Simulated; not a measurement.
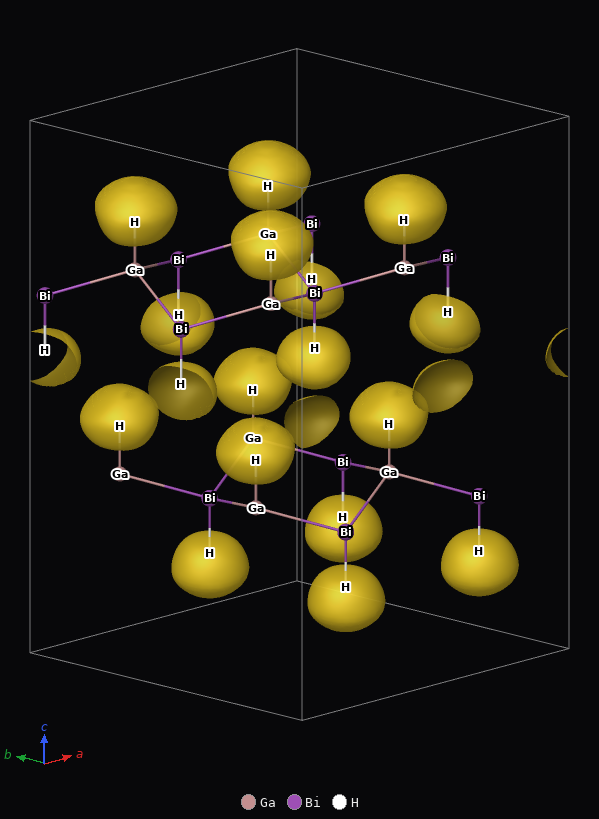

Figure. GaBiH2 (slab). Isosurface of the electron localisation function at 0.8 (yellow), seen at an oblique angle. Core shells and regions of very low density are left out. Sticks mark near contacts.

Theory: DFT PBE+D3(BJ), scalar-relativistic, plane waves, PAW.

Core electrons are frozen (PAW), and the valence fields are smoothed inside the atomic spheres.

Q: Where are the electrons localised?

A: The surface consists of four regions around hydrogen nuclei, counted in one cell of 8 atoms. Counts are for one cell; the picture repeats the cell along the surface. Along the contacts the grid gives the following. Ga–H (1.57 Å): the ELF climbs to about 1 towards the hydrogen. Bi–H (1.79 Å): the ELF climbs to about 1 towards the hydrogen.

Run time: the PBE+D3(BJ) single point behind this (8 atoms in its input) took 41 s of wall time on one thread of Intel Xeon Platinum 8259CL (Skylake/Cascade Lake). The host was shared, and the program was a development build.
